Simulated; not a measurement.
# BH6N3: molecular dynamics, part 2 of 2

The plan is to follow the molecule's vibrations and see whether its bonds hold. The start is relaxed first. Runs: 150 steps of 1 fs under a Langevin thermostat at 300 K; 150 steps of 0.5 fs under a Langevin thermostat at 700 K. SMILES of the start: NB(N)N.

RKS PBE0/def2-SVP.

### Step 9. What the atoms did

The trajectory, every 6 steps (energies from step 0):

```tsv
time (fs)	T (K)	potential energy change (meV/atom)
0.0	630	0.0
3.0	507	17.9
6.0	448	26.6
9.0	467	22.7
12.0	391	33.3
15.0	332	40.8
18.0	366	38.6
21.0	275	51.2
24.0	151	67.6
27.0	193	61.0
30.0	352	41.6
33.0	434	32.2
36.0	363	41.0
39.0	418	33.9
42.0	485	23.4
45.0	449	29.3
48.0	510	23.9
51.0	581	10.7
54.0	482	24.2
57.0	309	43.9
60.0	315	40.2
63.0	339	36.9
66.0	296	41.8
69.0	338	33.8
72.0	382	29.4
75.0	278	43.7
```

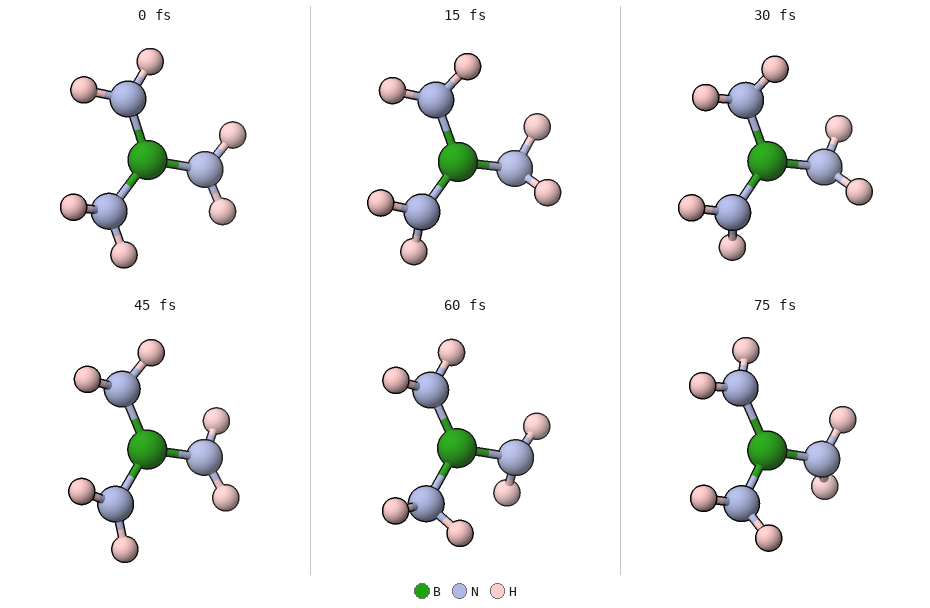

Six frames of the run, seen from a chosen angle. Sticks join atoms within a bonding distance in each frame.

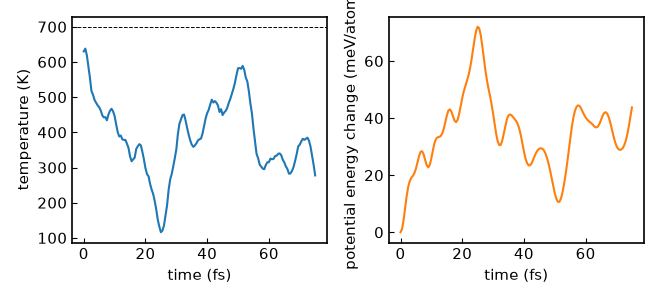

Time series of the run, each on its own scale. The dashed line is the set temperature.

### Step 10. Snapshots as a file

Positions (Å) and forces (eV/Å):

```xyz
10
time_fs=9.5 T=459 dE=0.2365
B    -0.006    0.019   -0.032    0.639   -0.515    0.380
N     0.006    0.099    1.430    0.446   -0.021   -0.635
H    -0.809    0.339    1.967   -0.259   -0.014    0.021
H     0.827    0.014    2.031   -0.279    0.070   -0.507
N     1.239    0.126   -0.733    0.029    0.165    0.381
H     1.562   -0.156   -1.657   -0.569    0.033    0.472
H     1.986    0.322   -0.090    0.647    0.125   -0.174
N    -1.229   -0.295   -0.704   -0.249    0.681   -0.429
H    -1.997   -0.272   -0.059   -0.681   -0.129    0.067
H    -1.480    0.209   -1.563    0.275   -0.395    0.425
10
time_fs=19.0 T=344 dE=0.4146
B     0.022   -0.009   -0.018   -0.945   -0.529   -0.097
N     0.010    0.042    1.399    1.212   -0.287    0.455
H    -0.709    0.577    1.825   -0.768    0.244    0.749
H     0.884    0.031    1.938   -0.620    0.230   -0.347
N     1.250    0.209   -0.710   -0.136   -1.469   -1.802
H     1.432   -0.438   -1.507   -0.285    0.960    0.613
H     2.110    0.330   -0.207    0.203    0.168    0.420
N    -1.274   -0.349   -0.696    1.394    1.554   -0.133
H    -2.032   -0.388   -0.029   -0.182   -0.280    0.335
H    -1.528    0.431   -1.318    0.127   -0.591   -0.194
10
time_fs=28.0 T=266 dE=0.5330
B     0.002   -0.055   -0.010    0.575    0.869   -0.429
N    -0.004    0.004    1.396    1.389    0.005    1.315
H    -0.694    0.565    1.849   -0.804    0.095    0.383
H     0.900    0.169    1.860   -0.544   -0.179   -0.259
N     1.256    0.240   -0.723   -2.644   -1.451   -0.775
H     1.248   -0.464   -1.475    1.031    0.747    0.070
H     2.121    0.417   -0.244    0.257   -0.273    0.040
N    -1.271   -0.338   -0.672    1.757    0.631   -0.542
H    -1.971   -0.645   -0.024   -0.666    0.151    0.040
H    -1.532    0.400   -1.330   -0.350   -0.596    0.157
10
time_fs=37.5 T=380 dE=0.3894
B    -0.002   -0.037   -0.021   -0.222    0.100    1.326
N     0.003   -0.025    1.447    1.293   -0.218   -1.425
H    -0.789    0.342    1.929   -0.501    0.281    0.340
H     0.887    0.282    1.839   -0.229   -0.093    0.352
N     1.169    0.213   -0.757    2.288    0.016   -1.012
H     1.525   -0.158   -1.651   -1.332    0.105    0.463
H     2.033    0.406   -0.269   -0.098    0.288    0.541
N    -1.223   -0.301   -0.650   -1.763    0.098   -1.759
H    -1.980   -0.700   -0.150   -0.572   -0.465    1.026
H    -1.668    0.104   -1.479    1.135   -0.112    0.148
10
time_fs=47.0 T=484 dE=0.2753
B    -0.012   -0.010    0.022   -0.263   -0.530   -1.310
N     0.050   -0.055    1.462    0.405    0.173   -0.317
H    -0.798    0.083    1.967   -0.795    0.012    0.292
H     0.803    0.313    2.029    0.241   -0.088   -0.345
N     1.165    0.182   -0.787   -0.306    0.192    0.774
H     1.221    0.175   -1.817    0.149    0.171    1.221
H     1.918    0.547   -0.211    0.437    0.003   -1.012
N    -1.261   -0.287   -0.660    1.753    0.993   -0.301
H    -1.946   -0.747   -0.116   -1.188   -0.615   -0.073
H    -1.272   -0.302   -1.689   -0.432   -0.311    1.070
10
time_fs=56.0 T=339 dE=0.4004
B    -0.020   -0.024    0.016    0.423   -0.206    1.993
N     0.078   -0.074    1.462   -0.233    0.085   -1.296
H    -0.782   -0.221    1.953   -0.243   -0.028    0.573
H     0.841    0.279    2.020   -0.043    0.012   -0.081
N     1.161    0.170   -0.773   -0.263    1.131   -2.517
H     0.923    0.560   -1.713    0.044   -0.793    0.783
H     2.024    0.668   -0.586   -0.165   -0.304    1.019
N    -1.272   -0.276   -0.662    1.139   -0.736   -2.098
H    -2.070   -0.774   -0.333   -0.548   -0.061    1.221
H    -1.057   -0.824   -1.522   -0.111    0.900    0.404
10
time_fs=65.5 T=303 dE=0.4080
B    -0.006   -0.064    0.082   -0.476   -0.044   -3.608
N     0.060   -0.095    1.439    0.162    0.067    1.957
H    -0.639   -0.472    2.046   -0.421   -0.124    0.224
H     0.859    0.246    1.931    0.495    0.133    0.364
N     1.126    0.200   -0.809   -1.023    0.466    0.258
H     0.697    0.680   -1.621    1.079   -0.210    0.478
H     1.983    0.626   -0.448   -0.438   -0.084   -0.388
N    -1.258   -0.316   -0.702    1.975   -0.205    0.376
H    -2.036   -0.576   -0.123   -0.536   -0.443   -0.013
H    -0.987   -1.049   -1.380   -0.817    0.444    0.351
10
time_fs=75.0 T=278 dE=0.4374
B    -0.027   -0.107   -0.008    0.490    0.040    2.791
N     0.057   -0.112    1.488   -0.493   -0.033   -2.423
H    -0.528   -0.640    2.123   -0.032   -0.033   -0.264
H     0.923    0.154    1.894    0.722    0.259    0.544
N     1.051    0.248   -0.816    2.481    1.380   -0.648
H     0.928    0.832   -1.661   -0.192   -0.789    0.758
H     1.913    0.540   -0.344   -0.268   -0.249   -0.322
N    -1.208   -0.370   -0.686   -2.588   -1.268   -0.871
H    -1.999   -0.464   -0.076   -0.603   -0.005    0.309
H    -1.295   -1.131   -1.370    0.485    0.697    0.126
```

Reading of run 2. Against a set 700 K the second half averages 405 K with a spread of 91 K; 31 meV/atom has gone into potential energy, and a thermostat that acts over some 1000 fs has not made it up in 75 fs. No bond forms or breaks.

### Step 11. Results

This closing draws on all 2 parts.

| quantity | value |
| --- | --- |
| relaxation of the start | 12 moves, 2.222 eV lower |
| run 1: length | 150 steps of 1 fs |
| run 1: temperature, first and last step | 270 and 245 K |
| run 1: temperature, second half | mean 272 K, from 160 to 416 K |
| run 1: potential energy, second half | +25 meV/atom from this run's first step |
| run 1: bonds formed or broken | 0 |
| run 2: length | 150 steps of 0.5 fs |
| run 2: temperature, first and last step | 630 and 278 K |
| run 2: temperature, second half | mean 405 K, from 278 to 589 K |
| run 2: potential energy, second half | +31 meV/atom from this run's first step |
| run 2: bonds formed or broken | 0 |

**Reading.** Mean temperatures of the second halves: 272 K, 405 K. No bond formed or broke in any run. Averages from a run of 75 fs with 10 atoms are rough. The nuclei move classically, without zero-point motion, which matters most for hydrogen.

Wall-clock times with 10 atoms in the input: PBE0/def2-SVP relaxation, 45 s; PBE0/def2-SVP dynamics (2 runs), 7.6 min each. They ran on one thread of Arm Neoverse V1. Launch command: `dft run input.yaml --threads 1 --pin off --max-ram 2048MiB --backend cpu --events-out ev --progress --plain --runs-dir out`. This isn't a like-for-like benchmark. The hosts were shared, and the program was a development build.
